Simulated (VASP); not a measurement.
# AlNi: potential calculation

AlNi (Pm-3m, 2 atoms in the cell), computed with Kohn-Sham DFT of a periodic cell, LDA, VASP PAW LDA potentials, recommended, no spin polarisation (VASP 6.6.1).

The structure was built on a prototype by a generator; it need not be a known phase.

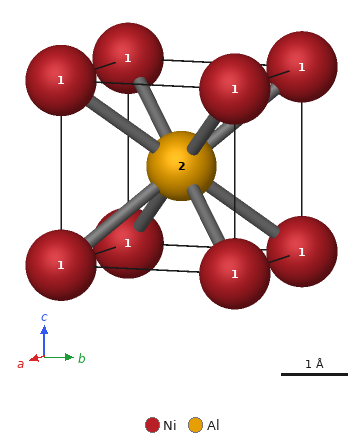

Figure 1. The structure (ball-and-stick view of the cell of the calculation, seen slightly off an axis; atoms are numbered from 1 in the order of the input). Near neighbours in the crystal (not all of them lie inside the picture): Ni has 8 Al at 2.45 Å; Al has 8 Ni at 2.45 Å.

INCAR
```
SYSTEM = AlNi
  ALGO = Fast
  EDIFF = 1E-7
  ENCUT = 520
  ISIF = 2
  ISMEAR = 1
  LASPH = .TRUE.
  LCHARG = .TRUE.
  LREAL = .FALSE.
  LVHAR = .TRUE.
  LWAVE = .FALSE.
  NELM = 150
  PREC = Accurate
  SIGMA = 0.1
```

KPOINTS
```
k-points
0
G
  14 14 14
  0 0 0
```

POSCAR
```
AlNi                                    
1.0
    2.8343776177     -0.0000000000     -0.0000000000
    0.0000000000      2.8343776177     -0.0000000000
    0.0000000000      0.0000000000      2.8343776177
  Ni              Al            
     1     1
Direct
     1.0000000000000000    1.0000000000000000    0.0000000000000000
     0.5000000000000000    0.5000000000000000    0.5000000000000000
```

Launch command:
```bash
cat potpaw_LDA.64/Ni/POTCAR potpaw_LDA.64/Al/POTCAR > POTCAR
mpirun -np 1 vasp_std > vasp.out
```

OSZICAR
```
N       E                     dE             d eps       ncg     rms          rms(c)
DAV:   1     0.390308015564E+02    0.39031E+02   -0.58559E+03  2440   0.140E+03
DAV:   2    -0.123223998887E+02   -0.51353E+02   -0.48812E+02  2410   0.210E+02
DAV:   3    -0.136157995623E+02   -0.12934E+01   -0.12797E+01  2834   0.433E+01
DAV:   4    -0.136365401397E+02   -0.20741E-01   -0.20730E-01  2908   0.482E+00
DAV:   5    -0.136370822020E+02   -0.54206E-03   -0.54205E-03  2768   0.800E-01    0.120E+01
RMM:   6    -0.150412860684E+02   -0.14042E+01   -0.23276E+01  2699   0.816E+01    0.156E+01
RMM:   7    -0.122087162698E+02    0.28326E+01   -0.72340E+00  2428   0.479E+01    0.125E+00
RMM:   8    -0.122051608587E+02    0.35554E-02   -0.13008E-01  2508   0.491E+00    0.805E-01
RMM:   9    -0.121950478233E+02    0.10113E-01   -0.36823E-02  2525   0.150E+00    0.219E-01
RMM:  10    -0.121944909473E+02    0.55688E-03   -0.16738E-03  2882   0.493E-01    0.130E-01
RMM:  11    -0.121946204761E+02   -0.12953E-03   -0.87857E-04  2775   0.314E-01    0.885E-02
RMM:  12    -0.121944759687E+02    0.14451E-03   -0.56731E-04  2633   0.409E-01    0.342E-02
RMM:  13    -0.121944838866E+02   -0.79179E-05   -0.86601E-05  3107   0.880E-02    0.369E-02
RMM:  14    -0.121944786718E+02    0.52148E-05   -0.22305E-05  3033   0.563E-02    0.468E-02
RMM:  15    -0.121944784837E+02    0.18811E-06   -0.10472E-05  2720   0.279E-02    0.893E-03
RMM:  16    -0.121944791088E+02   -0.62520E-06   -0.35737E-06  2723   0.250E-02    0.117E-02
RMM:  17    -0.121944784180E+02    0.69085E-06   -0.12047E-06  2900   0.177E-02    0.904E-03
RMM:  18    -0.121944779443E+02    0.47374E-06   -0.94475E-07  2645   0.156E-02    0.269E-03
RMM:  19    -0.121944778989E+02    0.45311E-07   -0.41046E-07  1898   0.697E-03
   1 F= -.12194478E+02 E0= -.12194330E+02  d E =-.442819E-03
```

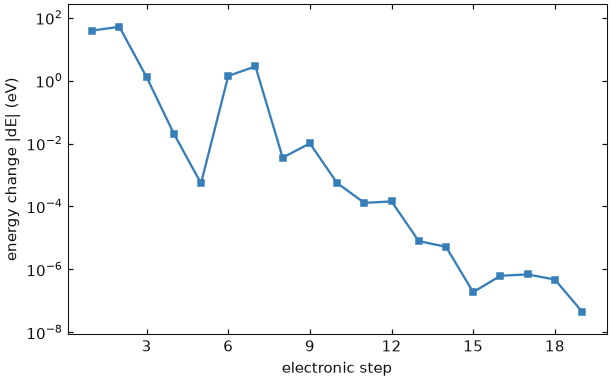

Figure 2. Convergence of the self-consistent field: energy change |dE| against the electronic step. It takes 19 electronic steps. The density is held fixed in the first few steps, and dE rises again when its update begins.

Parts of OUTCAR
```
SYSTEM = AlNi
   EDIFF = 1E-7
   ENCUT = 520
   ISIF = 2
   ISMEAR = 1
   LASPH = .TRUE.
   LREAL = .FALSE.
   NELM = 150
   PREC = Accurate

 ion  position               nearest neighbor table
   1  0.000  0.000  0.000-   2 2.45   2 2.45   2 2.45   2 2.45   2 2.45   2 2.45   2 2.45   2 2.45

   2  0.500  0.500  0.500-   1 2.45   1 2.45   1 2.45   1 2.45   1 2.45   1 2.45   1 2.45   1 2.45

  LATTYP: Found a simple cubic cell.
 ALAT       =     2.8343776177

  Lattice vectors:

 A1 = (   2.8343776177,   0.0000000000,   0.0000000000)
 A2 = (   0.0000000000,   2.8343776177,   0.0000000000)
 A3 = (   0.0000000000,   0.0000000000,   2.8343776177)

Analysis of symmetry for initial positions (statically):
=====================================================================
 Subroutine PRICEL returns:
 Original cell was already a primitive cell.

 Routine SETGRP: Setting up the symmetry group for a
 simple cubic supercell.

 Subroutine GETGRP returns: Found 48 space group operations
 (whereof 48 operations were pure point group operations)
 out of a pool of 48 trial point group operations.

The static configuration has the point symmetry O_h .

Analysis of symmetry for dynamics (positions and initial velocities):
=====================================================================
 Subroutine PRICEL returns:
 Original cell was already a primitive cell.

 Routine SETGRP: Setting up the symmetry group for a
 simple cubic supercell.

 Subroutine GETGRP returns: Found 48 space group operations
 (whereof 48 operations were pure point group operations)
 out of a pool of 48 trial point group operations.

The dynamic configuration has the point symmetry O_h .

 Subroutine INISYM returns: Found 48 space group operations
 (whereof 48 operations are pure point group operations),
 and found     1 'primitive' translations

----------------------------------------------------------------------------------------

                                     Primitive cell

  volume of cell :      22.7705

  direct lattice vectors                    reciprocal lattice vectors
     2.834377618  0.000000000  0.000000000     0.352811141  0.000000000  0.000000000
     0.000000000  2.834377618  0.000000000     0.000000000  0.352811141  0.000000000
     0.000000000  0.000000000  2.834377618     0.000000000  0.000000000  0.352811141

  length of vectors
     2.834377618  2.834377618  2.834377618     0.352811141  0.352811141  0.352811141

  position of ions in fractional coordinates (direct lattice)
     0.000000000  0.000000000  0.000000000
     0.500000000  0.500000000  0.500000000

  ion indices of the primitive-cell ions
   primitive index   ion index
                 1           1
                 2           2

----------------------------------------------------------------------------------------

 KPOINTS: k-points

Automatic generation of k-mesh.
 Grid dimensions read from file:
 generate k-points for:   14   14   14

 Generating k-lattice:

  Cartesian coordinates                     Fractional coordinates (reciprocal lattice)
     0.025200796  0.000000000  0.000000000     0.071428571  0.000000000  0.000000000
     0.000000000  0.025200796  0.000000000     0.000000000  0.071428571  0.000000000
     0.000000000  0.000000000  0.025200796     0.000000000  0.000000000  0.071428571

  Length of vectors
     0.025200796  0.025200796  0.025200796

  Shift w.r.t. Gamma in fractional coordinates (k-lattice)
     0.000000000  0.000000000  0.000000000

 Subroutine IBZKPT returns following result:
 ===========================================

 Found    120 irreducible k-points:

 Following reciprocal coordinates:
            Coordinates               Weight
  0.000000  0.000000  0.000000      1.000000
  0.071429  0.000000  0.000000      6.000000
  0.142857  0.000000  0.000000      6.000000
  0.214286  0.000000  0.000000      6.000000
  0.285714  0.000000  0.000000      6.000000
  0.357143  0.000000  0.000000      6.000000
  0.428571  0.000000  0.000000      6.000000
  0.500000  0.000000  0.000000      3.000000
  0.071429  0.071429  0.000000     12.000000
  0.142857  0.071429  0.000000     24.000000
  0.214286  0.071429  0.000000     24.000000
  0.285714  0.071429  0.000000     24.000000
  0.357143  0.071429  0.000000     24.000000
  0.428571  0.071429  0.000000     24.000000
  0.500000  0.071429  0.000000     12.000000
  0.142857  0.142857  0.000000     12.000000
  0.214286  0.142857  0.000000     24.000000
  0.285714  0.142857  0.000000     24.000000
  0.357143  0.142857  0.000000     24.000000
  0.428571  0.142857  0.000000     24.000000
  0.500000  0.142857  0.000000     12.000000
  0.214286  0.214286  0.000000     12.000000
  0.285714  0.214286  0.000000     24.000000
  0.357143  0.214286  0.000000     24.000000
 [... further k-points ...]
   k-points           NKPTS =    120   k-points in BZ     NKDIM =    120   number of bands    NBANDS=     10
   number of dos      NEDOS =    301   number of ions     NIONS =      2
   total plane-waves  NPLWV =  13824
   dimension x,y,z NGX =    24 NGY =   24 NGZ =   24
   dimension x,y,z NGXF=    48 NGYF=   48 NGZF=   48
   ions per type =               1   1
   NGX,Y,Z   is equivalent  to a cutoff of  14.08, 14.08, 14.08 a.u.
   NGXF,Y,Z  is equivalent  to a cutoff of  28.15, 28.15, 28.15 a.u.
 SYSTEM =  AlNi
   PREC   = accura    normal or accurate (medium, high low for compatibility)
   ISTART =      0    job   : 0-new  1-cont  2-samecut
   ICHARG =      2    charge: 1-file 2-atom 10-const
   ISPIN  =      1    spin polarized calculation?
   LNONCOLLINEAR =      F non collinear calculations
   LSORBIT =      F    spin-orbit coupling
   LASPH  =      T    aspherical Exc in radial PAW
   ENCUT  =  520.0 eV  38.22 Ry    6.18 a.u.   5.27  5.27  5.27*2*pi/ulx,y,z
   NELM   =    150;   NELMIN=  2; NELMDL= -5     # of ELM steps
   EDIFF  = 0.1E-06   stopping-criterion for ELM
   LREAL  =      F    real-space projection
   EDIFFG = 0.1E-05   stopping-criterion for IOM
   NSW    =      0    number of steps for IOM
   IBRION =     -1    ionic relax: 0-MD 1-quasi-New 2-CG
   NFREE  =      0    steps in history (QN), initial steepest desc. (CG)
   ISIF   =      2    stress and relaxation
   ISYM   =      2    0-nonsym 1-usesym 2-fastsym
   POTIM  = 0.5000    time-step for ionic-motion
   TEBEG  =    0.0;   TEEND  =   0.0 temperature during run
   PSTRESS=    0.0 pullay stress
   NELECT =      13.0000    total number of electrons
   NUPDOWN=      -1.0000    fix difference up-down
   EMIN   =  10.00;   EMAX   =-10.00  energy-range for DOS
   EFERMI =   0.00;   METHOD = LEGACY
   ISMEAR =     1;   SIGMA  =   0.10  broadening in eV -4-tet -1-fermi 0-gaus
   EFERMI_NEDOS =   21; number of points for ismear=-14 and -15
   IALGO  =     68    algorithm
   IMIX   =      4    mixing-type and parameters
     AMIX     =   0.40;   BMIX     =  1.00
     AMIX_MAG =   1.60;   BMIX_MAG =  1.00
  volume/ion in A,a.u.               =      11.39        76.83
  Fermi-wavevector in a.u.,A,eV,Ry     =   1.358099  2.566436 25.095049  1.844434
  Thomas-Fermi vector in A             =   2.484962
   LORBIT       =      0    0 simple, 1 ext, 2 COOP (PROOUT), +10 PAW based schemes
   GGA     = CA    functional components
   LHFCALC =     F    Hartree Fock is set to
   AEXX    =    0.0000 exact exchange contribution
   IVDW    =     0    specifies the selected vdW correction
   LEPSILON=     F    determine dielectric tensor
   LRPA    =     F    only Hartree local field effects (RPA)
 non-spin polarized calculation
 RMM-DIIS sequential band-by-band and
 Methfessel and Paxton  Order N= 1 SIGMA  =   0.10
  energy-cutoff  :      520.00
  volume of cell :       22.77
 maximum number of plane-waves:       628
 NGX is ok and might be reduce to    24
   NGX = 11   NGY = 11   NGZ = 11

 number of electron      12.9999995 magnetization

 Free energy of the ion-electron system (eV)
  ---------------------------------------------------
  ext. energy  EPLUGINS =         0.00000000
  ---------------------------------------------------
  free energy    TOTEN  =       -12.19447790 eV

  energy without entropy =      -12.19403508  energy(sigma->0) =      -12.19433029

 E-fermi :  10.3792     XC(G=0): -12.5404     alpha+bet :-18.5251

 val. band max:       10.3781950807   @ k =   0.3571   0.2143   0.0714
 cond. band min:      10.3870850355   @ k =   0.3571   0.1429   0.1429
 fundamental gap:      0.0088899549
 Fermi energy:        10.3792272662

 k-point     1 :       0.0000    0.0000    0.0000
  band No.  band energies     occupation
      1      -1.0329      2.00000
      2       6.9252      2.00000
      3       6.9252      2.00000
      4       8.7447      2.00000
      5       8.7447      2.00000
      6       8.7447      2.00000
      7      16.0902      0.00000
      8      16.0902      0.00000
      9      16.0902      0.00000
     10      18.7926      0.00000

 k-point     2 :       0.0714    0.0000    0.0000
  band No.  band energies     occupation
      1      -0.9357      2.00000
      2       6.9204      2.00000
      3       6.9487      2.00000
      4       8.7010      2.00000
      5       8.7010      2.00000
      6       8.7494      2.00000
      7      15.0983      0.00000
      8      16.2185      0.00000
      9      16.2185      0.00000
     10      18.7942      0.00000

 k-point     3 :       0.1429    0.0000    0.0000
  band No.  band energies     occupation
      1      -0.6456      2.00000
      2       6.8820      2.00000
      3       7.0153      2.00000
      4       8.5833      2.00000
      5       8.5833      2.00000
      6       8.7628      2.00000
      7      13.4681      0.00000
      8      16.5911      0.00000
      9      16.5911      0.00000
     10      18.7989      0.00000

 k-point     4 :       0.2143    0.0000    0.0000
  band No.  band energies     occupation
      1      -0.1673      2.00000
      2       6.7292      2.00000
      3       7.1137      2.00000
      4       8.4234      2.00000
      5       8.4234      2.00000
      6       8.7821      2.00000
      7      11.9446     -0.00000
      8      17.1774      0.00000
      9      17.1774      0.00000
     10      18.8062      0.00000

 k-point     5 :       0.2857    0.0000    0.0000
  band No.  band energies     occupation
      1       0.4907      2.00000
      2       6.3180      2.00000
      3       7.2261      2.00000
      4       8.2580      2.00000
      5       8.2580      2.00000
      6       8.8036      2.00000
      7      10.7770     -0.00000
      8      17.9430      0.00000
      9      17.9430      0.00000
     10      18.8151      0.00000

 [... the levels of 18 k-points are left out ...]

 k-point    24 :       0.3571    0.2143    0.0000
  band No.  band energies     occupation
      1       2.0940      2.00000
      2       5.9741      2.00000
      3       7.3495      2.00000
      4       7.9167      2.00000
      5       8.1792      2.00000
      6       8.5390      2.00000
      7      10.3109      1.90782
      8      14.3278      0.00000
      9      18.4681      0.00000
     10      19.8478      0.00000

 [... further k-points ...]

------------------------ aborting loop because EDIFF is reached ----------------------------------------

  FORCE on cell =-STRESS in cart. coord.  units (eV):
  Direction    XX          YY          ZZ          XY          YZ          ZX
  --------------------------------------------------------------------------------------
  -------------------------------------------------------------------------------------
  Total       -0.0068178     -0.0068178     -0.0068178      0.0000000     -0.0000000      0.0000000
  in kB       -0.4797163     -0.4797163     -0.4797163      0.0000000     -0.0000000      0.0000000
  external PRESSURE =      -0.4797163 kB  Pullay stress =       0.0000000 kB

 VOLUME and BASIS-vectors are now :
 -----------------------------------------------------------------------------
  energy-cutoff  :      520.00
  volume of cell :       22.77
      direct lattice vectors                 reciprocal lattice vectors
     2.834377618  0.000000000  0.000000000     0.352811141  0.000000000  0.000000000
     0.000000000  2.834377618  0.000000000     0.000000000  0.352811141  0.000000000
     0.000000000  0.000000000  2.834377618     0.000000000  0.000000000  0.352811141

 POSITION                                       TOTAL-FORCE (eV/Angst)
 -----------------------------------------------------------------------------------
      0.00000      0.00000      0.00000         0.000000      0.000000      0.000000
      1.41719      1.41719      1.41719         0.000000      0.000000      0.000000
 -----------------------------------------------------------------------------------
    total drift:                                0.000000      0.000000      0.000000

  FREE ENERGIE OF THE ION-ELECTRON SYSTEM (eV)
  ---------------------------------------------------
  free  energy   TOTEN  =       -12.1944778989 eV

  energy  without entropy=      -12.1940350804  energy(sigma->0) =      -12.19433029
```

CONTCAR
```
AlNi
   1.00000000000000
     2.8343776177000000    0.0000000000000000    0.0000000000000000
     0.0000000000000000    2.8343776177000000    0.0000000000000000
     0.0000000000000000    0.0000000000000000    2.8343776177000000
  Ni              Al
     1     1
Direct
     0.0000000000000000    0.0000000000000000    0.0000000000000000
     0.5000000000000000    0.5000000000000000    0.5000000000000000

  0.00000000E+00  0.00000000E+00  0.00000000E+00
  0.00000000E+00  0.00000000E+00  0.00000000E+00
```

Results in brief

| quantity | value |
| --- | --- |
| outcome | converged |
| space group (tolerance 0.01 Å) | Pm-3m (221) |
| electrons treated | 13 |
| free energy | −12.1945 eV |
| Fermi energy of the self-consistent step | 10.379 eV |
| gap on the k-point mesh | none (metallic) |
| pressure | −0.05 GPa |
| largest force (length of the vector) | under 0.001 eV/Å |
| hardware | 1 thread of Intel Xeon (Sapphire Rapids), 64 GiB of memory available, shared host |
| wall time | 15 s |
| peak memory | 0.14 GiB |

The run has no spin polarisation, so a magnetic state may lie lower.
